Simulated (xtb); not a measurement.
**[ZrF6]2− ([ZrF6]2-) at GFN2-xTB**

Wanted: an optimisation with harmonic vibrations of [ZrF6]2− ([ZrF6]2-). 

Program for the calculation: xtb 6.7.1.

5 further runs of the same task are left out: 5 set aside as unsound or not needed.

### 1 The system as given

[ZrF6]2−: 7 atoms, total charge -2, spin state singlet. As SMILES, `[F][Zr-2]([F])([F])([F])([F])[F]`. The shape comes from GFN2-xTB, which is rough for such elements, and wasn't checked as a minimum. The run starts from this shape.

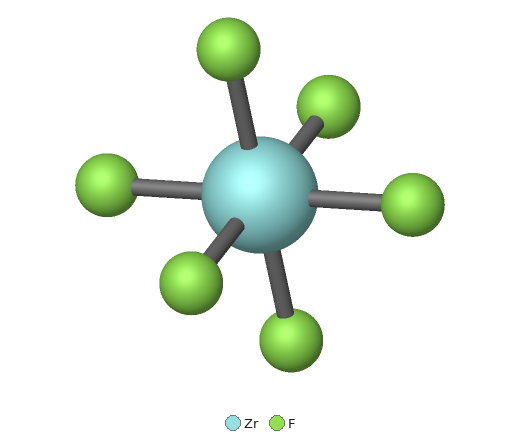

The structure, seen from a chosen angle (zirconium light teal, fluorine green).

### 2 An optimisation with harmonic vibrations at GFN2-xTB

geom.xyz reads:

```xyz
7
start
Zr    -0.000240     0.000330     0.000360
F     -0.017280    -0.008850     1.963540
F      0.017190     0.008510    -1.962590
F      1.963290     0.004580     0.015160
F     -1.962580    -0.005020    -0.015940
F     -0.005200     1.963630     0.008540
F      0.004820    -1.963180    -0.009060
```

On the command line:

```
$ xtb geom.xyz --ohess vtight --chrg -2 | tee out.txt
```

Log:

```text
* xtb version 6.7.1
[...]
          :  # basis functions                  34          :
[...]
          :  # electrons                        48          :
[...]
          :  Hamiltonian                  GFN2-xTB          :
[...]
          :  net charge                         -2          :
          :  unpaired electrons                  0          :
[...]
   *** convergence criteria satisfied after 8 iterations ***
[...]
   *** GEOMETRY OPTIMIZATION CONVERGED AFTER 9 ITERATIONS ***
[...]
   *** convergence criteria satisfied after 3 iterations ***
[...]
         ::                     SUMMARY                     ::
         :::::::::::::::::::::::::::::::::::::::::::::::::::::
         :: total energy             -31.032623819164 Eh    ::
         :: gradient norm              0.000005855371 Eh/a0 ::
         :: HOMO-LUMO gap              6.105754683059 eV    ::
         ::.................................................::
         :: SCC energy               -31.056447965025 Eh    ::
         :: -> isotropic ES            0.572130789755 Eh    ::
         :: -> anisotropic ES         -0.009122022619 Eh    ::
         :: -> anisotropic XC         -0.001327973737 Eh    ::
         :: -> dispersion             -0.003874222233 Eh    ::
         :: repulsion energy           0.023824145861 Eh    ::
         :: add. restraining           0.000000000000 Eh    ::
         :: total charge              -2.000000000000 e     ::
         :::::::::::::::::::::::::::::::::::::::::::::::::::::
[...]
        24        2.0000           -0.1004793              -2.7342 (HOMO)
        25                          0.1239030               3.3716 (LUMO)
[...]
     #   Z          covCN         q      C6AA      α(0)
     1  40 Zr       3.838     1.580    92.763    23.176
     2   9 F        0.640    -0.597    16.301     4.765
     3   9 F        0.640    -0.597    16.301     4.765
     4   9 F        0.640    -0.597    16.301     4.765
     5   9 F        0.640    -0.597    16.301     4.765
     6   9 F        0.640    -0.597    16.301     4.765
     7   9 F        0.640    -0.597    16.301     4.765
[...]
molecular dipole:
                 x           y           z       tot (Debye)
 q only:       -0.000       0.000       0.000
   full:       -0.000       0.000       0.000       0.000
molecular quadrupole (traceless):
[...]
          | TOTAL ENERGY              -31.032623819164 Eh   |
          | TOTAL ENTHALPY            -31.012720120693 Eh   |
          | TOTAL FREE ENERGY         -31.056730672174 Eh   |
          | GRADIENT NORM               0.000005854494 Eh/α |
[...]
```

Standard error:

```text
normal termination of xtb
```

Wall time 0.39 s (1 thread of Intel Xeon Platinum 8259CL at 2.50GHz (Skylake/Cascade Lake), shared host).

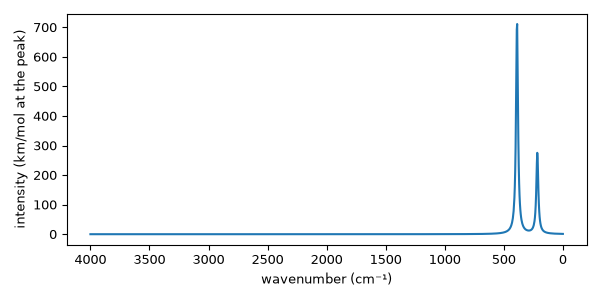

Harmonic infrared spectrum, unscaled, lines broadened by 10 cm⁻¹.

### 3 Outcome

At GFN2-xTB:

```
                      quantity          value
       total energy at the end   -31.03262 Eh
                   HOMO energy       -2.73 eV
                   LUMO energy        3.37 eV
                 HOMO–LUMO gap        6.11 eV
             dispersion energy  -10.17 kJ/mol
mean polarisability (D4 model)     51.8 bohr³
    lowest harmonic wavenumber       106 cm⁻¹
   highest harmonic wavenumber       388 cm⁻¹
             zero-point energy    22.8 kJ/mol
```

What this shows: At the final geometry: Bond lengths: Zr1–F2 1.987 Å, Zr1–F3 1.987 Å, Zr1–F4 1.987 Å, Zr1–F5 1.987 Å, Zr1–F6 1.987 Å, Zr1–F7 1.987 Å. Some angles: F2–Zr1–F3 180.0°, F2–Zr1–F4 90.0°, F2–Zr1–F5 90.0°, F2–Zr1–F6 90.0°, F2–Zr1–F7 90.0°, F3–Zr1–F4 90.0°, F3–Zr1–F5 90.0°, F3–Zr1–F6 90.0°, F3–Zr1–F7 90.0°, F4–Zr1–F5 180.0°. All 15 modes are real, so the shape is a minimum at this level.
